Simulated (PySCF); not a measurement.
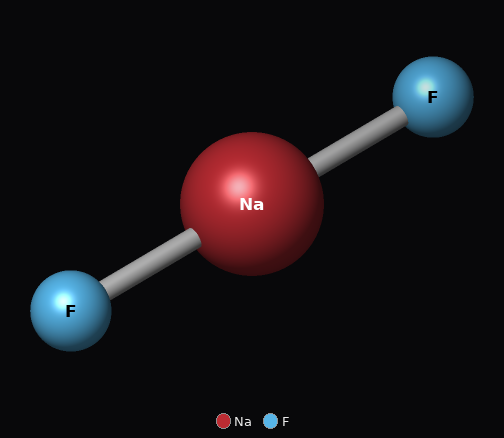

Every bond is drawn as one stick, whatever its order.

Charge −1, singlet.

**Which formula does it have?**

NaF₂⁻, 3 atoms: 1 sodium and 2 fluorine.

**What is the point group of this geometry?**

D∞h.

The parts below concern this one geometry. Atoms keep their numbers from picture to picture. The geometry was computed by an optimisation with PBE0/def2-TZVPD.

### Electronic properties

Method: RKS-based PBE0, Na def2-TZVPD, F def2-TZVPD; non-relativistic; density fitting (PySCF 2.14.0).

**Give the mean static polarisability at this level.**

24.1 bohr³.

**Estimate the harmonic zero-point energy.**

6.3 kJ/mol.

**What is the ideal-gas entropy at 298 K (rigid rotor, harmonic)?**

259.1 J/(mol K).

**What is the HOMO energy (Kohn–Sham orbital)?**

−2.79 eV.

### Vibrations

Harmonic vibrations computed with RKS-based PBE0, Na def2-TZVPD, F def2-TZVPD; non-relativistic; density fitting (PySCF 2.14.0) at a stationary point of the same level.

**List the wavenumbers.**

4 modes: 129, 129, 314, 476 cm⁻¹.

### Thermal motion

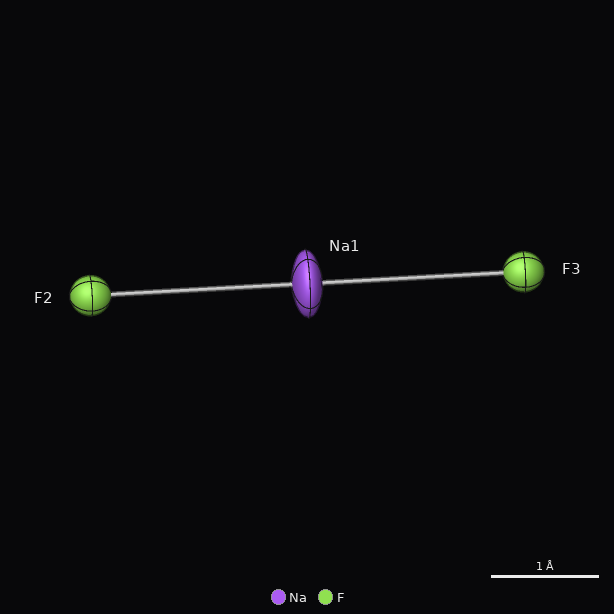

Displacement ellipsoids at the 50 % level, enlarged 3 times, from the internal vibrations of the free molecule (harmonic, no overall translation or rotation; no half-axis is drawn under 0.075 Å). Vibrations computed with RKS-based PBE0, Na def2-TZVPD, F def2-TZVPD; non-relativistic; density fitting (PySCF 2.14.0). Temperature: 100 K.

**Which atom moves most?**

Na1, with U_eq = 0.0036 Å².

Give the displacement parameters, one line for each set of equivalent atoms.

```tsv
atom	U_eq (Å²)	rms amplitudes (Å)
Na1	0.0036	0.031, 0.070, 0.070
F2, F3	0.0018	0.042, 0.042, 0.042
```

### Charges

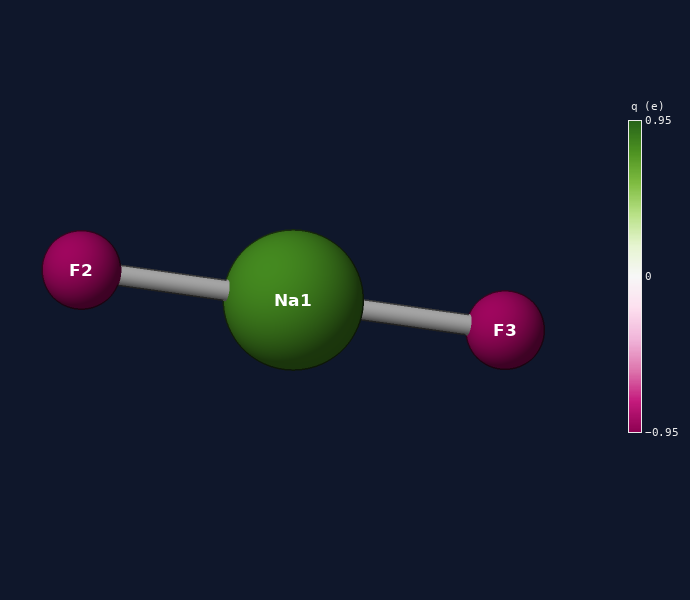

Atoms are coloured by their atomic polar tensor charges. Properties computed with RKS-based PBE0, Na def2-TZVPD, F def2-TZVPD; non-relativistic; density fitting (PySCF 2.14.0).

Give the atomic polar tensor charges atom by atom.

```
atom  value (e)
 Na1       0.81
  F2      −0.91
  F3      −0.91
```

Time and hardware: the PySCF run behind this (3 atoms in its input) took 6.3 s of wall time on 4 threads (processor not recorded).
